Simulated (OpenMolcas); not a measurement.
**[CrN4H12]2+ ([Cr(NH3)4]2+): a chain of runs**

We compute a series of 11 runs (ROHF/ANO-RCC-MB, CASSCF(4,5)/ANO-RCC-VDZ, CASPT2(4,5)/ANO-RCC-VDZ, PC-NEVPT2(4,5)/ANO-RCC-VDZ, MC-PDFT[ftrevPBE](4,5)/ANO-RCC-VDZ, SC-NEVPT2(4,5)/ANO-RCC-VDZ, CASPT2[IPEA 0.1](4,5)/ANO-RCC-VDZ) of CrH12N4. 

The results are computed with OpenMolcas 26.06.

1 further run of the same task is left out (it didn't finish).

**1. Starting point**

The species is [CrN4H12]2+ (17 atoms), meant as a quintet with charge +2. SMILES: `[NH3]->[Cr+2](<-[NH3])(<-[NH3])<-[NH3]`. Geometry: a GFN2-xTB relaxation, a rough one for these elements and not checked as a minimum.

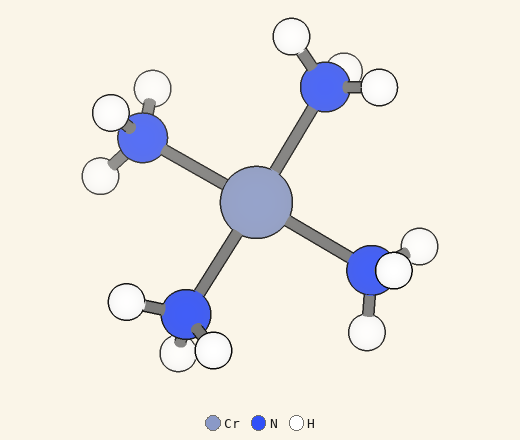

Viewed from a chosen angle; chromium light blue, nitrogen blue, hydrogen white.

**2. A single-point energy at ROHF/ANO-RCC-MB (DKH2) (run 1)**

File mol.xyz:

```xyz
17

Cr     0.002370     0.002830    -0.002310
N      0.570840     0.965230     1.809950
H     -0.224900     1.122470     2.429130
H      1.013060     1.875770     1.684600
H      1.226470     0.410660     2.360720
N      1.911630    -0.935590    -0.111220
H      2.178790    -1.176540    -1.066190
H      1.987040    -1.800020     0.425460
H      2.660840    -0.330460     0.226470
N     -1.807070     1.126420    -0.042670
H     -2.131010     1.303240    -0.994230
H     -1.709020     2.051140     0.377540
H     -2.587750     0.682350     0.441280
N     -0.674130    -1.153900    -1.657550
H     -1.687890    -1.268890    -1.668380
H     -0.301650    -2.103670    -1.642100
H     -0.427620    -0.771040    -2.570510
```

File step1.input:

```
&GATEWAY
 Coord=mol.xyz
 Basis=ANO-RCC-MB
 Group=NoSym

&SEWARD

&SCF
 UHF
 Charge=2
 Spin=5
 PrOrbitals=0

&RASSCF
 FileOrb=$Project.UnaOrb
 Spin=5
 Nactel=4 0 0
 Inactive=29
 Ras2=4
 OutOrbitals=Canonical
 OrbListing=Nothing
```

Launch:

```
$ export MOLCAS_MEM=1860
$ pymolcas step1.input > step1.log
```

What it wrote:

```text
--- Start Module: gateway ---
[...]
--- Stop Module: gateway /rc=_RC_ALL_IS_WELL_ ---
[...]
      Basis functions           50
[...]
--- Start Module: scf ---
[...]
       Convergence after  15 Iterations
[...]
::    Total SCF energy                              -1273.8834736575
[...]
      Total spin, S                                     2.0031972059
[...]
--- Stop Module: scf /rc=_RC_ALL_IS_WELL_ ---
[...]
--- Start Module: rasscf ---
[...]
      Number of active orbitals                  4
[...]
      Spin quantum number                      2.0
[...]
      Active orbitals                            4
[...]
      Number of CSFs                             1
[...]
      Number of root(s) required                 1
[...]
      Convergence after  7 iterations
[...]
      printout of CI-coefficients larger than  0.05 for root  1
      energy=   -1273.880461
      conf/sym  1111     Coeff  Weight
             1  uuuu   1.00000 1.00000
      Natural orbitals and occupation numbers for root  1
      sym 1:   1.000000   1.000000   1.000000   1.000000
      ************************************************************************************************************************
      *                                                    Final results                                                     *
[...]
::    RASSCF root number  1 Total energy:  -1273.88046147
[...]
      Total electronic charge=   62.000000
      Total            charge=    2.000000
[...]
      Dipole Moment (debye):
      Origin of the operator (angstrom)=    0.0011    0.0014   -0.0011
                   X= -8.8388E-03               Y= -1.4279E-02               Z=  7.7644E-03           Total=  1.8501E-02
      Center of Charge (angstrom)
[...]
--- Stop Module: rasscf /rc=_RC_ALL_IS_WELL_ ---
[...]
```

Run time: 11 s. Hardware: 1 thread of Arm Neoverse V2, shared host; peak memory 0.41 GiB.

**3. The excited states at CASSCF(4,5)/ANO-RCC-VDZ (DKH2, RICD fitting, 5 states averaged) (run 2)**

mol.xyz is that of step 2.

File step2.input:

```
&GATEWAY
Coord=mol.xyz
Basis=ANO-RCC-MB
Group=NoSym
&SEWARD
&RASSCF
FileOrb=$CurrDir/step1.RasOrb
Alter=1
1 34 36
Spin=5
Nactel=4 0 0
Inactive=29
Ras2=5
CIRoot=5 5 1
OrbListing=Nothing
>>> COPY $Project.RunFile RUNFIL1
>>> COPY $Project.RasOrb INPORB
&GATEWAY
Coord=mol.xyz
Basis=ANO-RCC-VDZ
Group=NoSym
RICD
&SEWARD
>>> COPY $Project.RunFile RUNFIL2
&EXPBAS
&RASSCF
FileOrb=$Project.ExpOrb
Spin=5
Nactel=4 0 0
Inactive=29
Ras2=5
CIRoot=5 5 1
OrbListing=Nothing
OrbAppear=Compact
```

Launch:

```
$ export MOLCAS_MEM=1860
$ pymolcas step2.input > step2.log
```

What it wrote (excerpt; [...] marks lines left out):

```text
--- Start Module: gateway ---
[...]
--- Stop Module: gateway /rc=_RC_ALL_IS_WELL_ ---
[...]
      Basis functions           50
[...]
      Number of active orbitals                  5
[...]
      Spin quantum number                      2.0
[...]
      Active orbitals                            5
[...]
      Number of CSFs                             5
[...]
      Number of root(s) required                 5
[...]
      Convergence after 10 iterations
[...]
      printout of CI-coefficients larger than  0.05 for root  1
      energy=   -1273.878763
      conf/sym  11111     Coeff  Weight
             1  uuuu0   0.87933 0.77322
             2  uuu0u   0.29094 0.08465
             5  0uuuu  -0.37460 0.14033
[...]
      Natural orbitals and occupation numbers for root  1
      sym 1:   1.000000   1.000000   1.000000   1.000000  -0.000000
      Natural orbitals and occupation numbers for root  2
      sym 1:  -0.000000   1.000000   1.000000   1.000000   1.000000
      Natural orbitals and occupation numbers for root  3
      sym 1:   1.000000   1.000000   1.000000  -0.000000   1.000000
[...]
::    RASSCF root number  1 Total energy:  -1273.87876306
::    RASSCF root number  2 Total energy:  -1273.79454945
[...]
      Basis functions           87
[...]
--- Start Module: expbas ---
[...]
--- Start Module: rasscf ---
[...]
      Convergence after 11 iterations
[...]
      Natural orbitals and occupation numbers for root  2
      sym 1:   1.000000   1.000000  -0.000000   1.000000   1.000000
      Natural orbitals and occupation numbers for root  3
      sym 1:   1.000000  -0.000000   1.000000   1.000000   1.000000
      Natural orbitals and occupation numbers for root  4
      sym 1:   1.000000   0.000000   1.000000   1.000000   1.000000
      Natural orbitals and occupation numbers for root  5
      sym 1:   1.000000   1.000000   1.000000  -0.000000   1.000000
      ************************************************************************************************************************
      *                                                    Final results                                                     *
[...]
::    RASSCF root number  2 Total energy:  -1274.07160679
::    RASSCF root number  3 Total energy:  -1274.05511027
::    RASSCF root number  4 Total energy:  -1274.05508066
::    RASSCF root number  5 Total energy:  -1274.05376565
[...]
      Total electronic charge=   62.000000
      Total            charge=    2.000000
[...]
```

Run time: 20 s. Hardware: 1 thread of Arm Neoverse V2, shared host; peak memory 0.41 GiB.

The roots found:

```csv
excited state,energy (eV)
1,1.886
2,2.335
3,2.335
4,2.371
```

Runs 3 to 10 aren't shown in full; the table further down has their settings and results.

**4. The vertical excitations at CASPT2[IPEA 0.1](4,5)/ANO-RCC-VDZ (DKH2, RICD fitting, ipea shift 0.1 Eh, pt2 variant XDW, real shift 0.2 Eh, 5 states averaged) (run 11)**

mol.xyz is that of step 3.

File step11.inp:

```
* CrH12N4 CASPT2

&GATEWAY
  Coord=mol.xyz
  Basis=ANO-RCC-VDZ
  Group=NoSym
  RICD

&SEWARD

&RASSCF
  FileOrb=$CurrDir/step2.RasOrb
  Spin=5
  Nactel=4 0 0
  Inactive=29
  Ras2=5
  CIRoot=5 5 1
  OrbListing=Nothing
  OrbAppear=Compact
  PRWF=0.2

&CASPT2
  XMultistate=all
  DWMS=10
  DWType=1
  IPEA=0.1
  Shift=0.2
```

Launch:

```
$ export MOLCAS_MEM=1860
$ pymolcas step11.inp > step11.log
```

What it wrote:

```text
--- Start Module: gateway ---
[...]
--- Stop Module: gateway /rc=_RC_ALL_IS_WELL_ ---
[...]
      Basis functions           87
[...]
--- Start Module: rasscf ---
[...]
      Number of active orbitals                  5
[...]
      Spin quantum number                      2.0
[...]
      Active orbitals                            5
[...]
      Number of CSFs                             5
[...]
      Number of root(s) required                 5
[...]
      Convergence after  4 iterations
[...]
      printout of CI-coefficients larger than  0.20 for root  1
      energy=   -1274.140906
      conf/sym  11111     Coeff  Weight
             1  uuuu0   0.68792 0.47323
             2  uuu0u  -0.37723 0.14230
             3  uu0uu   0.51285 0.26302
             4  u0uuu   0.22044 0.04860
             5  0uuuu  -0.26991 0.07285
[...]
      Natural orbitals and occupation numbers for root  1
      sym 1:   1.000000   1.000000   0.000000   1.000000   1.000000
      Natural orbitals and occupation numbers for root  2
      sym 1:  -0.000000   1.000000   1.000000   1.000000   1.000000
      Natural orbitals and occupation numbers for root  3
      sym 1:   1.000000   0.000000   1.000000   1.000000   1.000000
      Natural orbitals and occupation numbers for root  4
      sym 1:   1.000000   0.000000   1.000000   1.000000   1.000000
      Natural orbitals and occupation numbers for root  5
      sym 1:   0.000000   1.000000   1.000000   1.000000   1.000000
      ************************************************************************************************************************
      *                                                    Final results                                                     *
[...]
::    RASSCF root number  1 Total energy:  -1274.14090566
::    RASSCF root number  2 Total energy:  -1274.07160676
[...]
      Total electronic charge=   62.000000
      Total            charge=    2.000000
[...]
      Dipole Moment (debye):
      Origin of the operator (angstrom)=    0.0011    0.0014   -0.0011
                   X= -7.9875E-03               Y= -1.4637E-02               Z=  8.3537E-03           Total=  1.8650E-02
      Center of Charge (angstrom)
[...]
--- Stop Module: rasscf /rc=_RC_ALL_IS_WELL_ ---
[...]
--- Start Module: caspt2 ---
[...]
::    XDW-CASPT2 Root  2     Total energy:  -1274.73768389
::    XDW-CASPT2 Root  3     Total energy:  -1274.72157569
::    XDW-CASPT2 Root  4     Total energy:  -1274.72157407
::    XDW-CASPT2 Root  5     Total energy:  -1274.71514430
[...]
--- Stop Module: caspt2 /rc=_RC_ALL_IS_WELL_ ---
[...]
```

Wall time 15 s (1 thread of Arm Neoverse V2, shared host); peak memory 0.16 GiB.

The roots found:

```csv
excited state,energy (eV)
1,2.303
2,2.742
3,2.742
4,2.917
```

**5. Overview of the runs**

```csv
run,level,integral approximation,task,partner,energy (Eh),wall time
1,ROHF/ANO-RCC-MB (DKH2),none,energy,base,-1273.880461,11 s
2,"CASSCF(4,5)/ANO-RCC-VDZ (DKH2, RICD fitting, 5 states averaged)",RICD,excited,base,-1274.140906,20 s
3,"CASSCF(4,5)/ANO-RCC-VDZ (DKH2, RICD fitting, multiplet size 5, 5 states averaged, second multiplicity 3, second roots 15)",RICD,magnetism,base,-1274.140906,18 s
4,"CASPT2(4,5)/ANO-RCC-VDZ (DKH2, RICD fitting, ipea shift 0.25 Eh, multiplet size 5, pt2 variant MS, 5 states averaged)",RICD,magnetism,base,-1274.812997,45 s
5,"PC-NEVPT2(4,5)/ANO-RCC-VDZ (DKH2, RICD fitting, pt2 variant QD-PC-NEVPT2, 5 states averaged)",RICD,excited,base,-1274.792963,11 s
6,"MC-PDFT[ftrevPBE](4,5)/ANO-RCC-VDZ (DKH2, RICD fitting, 5 states averaged)",RICD,excited,base,-1276.738770,18 s
7,"CASPT2(4,5)/ANO-RCC-VDZ (DKH2, RICD fitting, ipea shift 0.25 Eh, pt2 variant SS)",RICD,energy,other spin,-1274.729634,9.9 s
8,"SC-NEVPT2(4,5)/ANO-RCC-VDZ (DKH2, RICD fitting, pt2 variant SC-NEVPT2)",RICD,energy,other spin,-1274.711143,9 s
9,"CASPT2(4,5)/ANO-RCC-VDZ (DKH2, RICD fitting, ipea shift 0.25 Eh, pt2 variant SS)",RICD,energy,base,-1274.815826,8.1 s
10,"SC-NEVPT2(4,5)/ANO-RCC-VDZ (DKH2, RICD fitting, pt2 variant SC-NEVPT2)",RICD,energy,base,-1274.796774,7.2 s
11,"CASPT2[IPEA 0.1](4,5)/ANO-RCC-VDZ (DKH2, RICD fitting, ipea shift 0.1 Eh, pt2 variant XDW, real shift 0.2 Eh, 5 states averaged)",RICD,excited,base,-1274.822327,15 s
```

**6. What came out**

| quantity | value |
| --- | --- |
| run 11, CASPT2[IPEA 0.1](4,5)/ANO-RCC-VDZ: energy of the lowest of 5 roots | -1274.82233 Eh |
| run 11, CASPT2[IPEA 0.1](4,5)/ANO-RCC-VDZ: lowest excitation energy within this active space | 2.30 eV |
| vertical energy of the triplet above the quintet, CASPT2(4,5)/ANO-RCC-VDZ | 2.345 eV |
| vertical energy of the triplet above the quintet, SC-NEVPT2(4,5)/ANO-RCC-VDZ | 2.330 eV |

At CASPT2(4,5)/ANO-RCC-VDZ: at this shape the triplet lies 2.35 eV (54 kcal/mol) above the quintet. At SC-NEVPT2(4,5)/ANO-RCC-VDZ: at this shape the triplet lies 2.33 eV (225 kJ/mol) above the quintet. In run 1 the basis is minimal, so the values are rough. All runs together took 2.8 min, the longest 45 s.
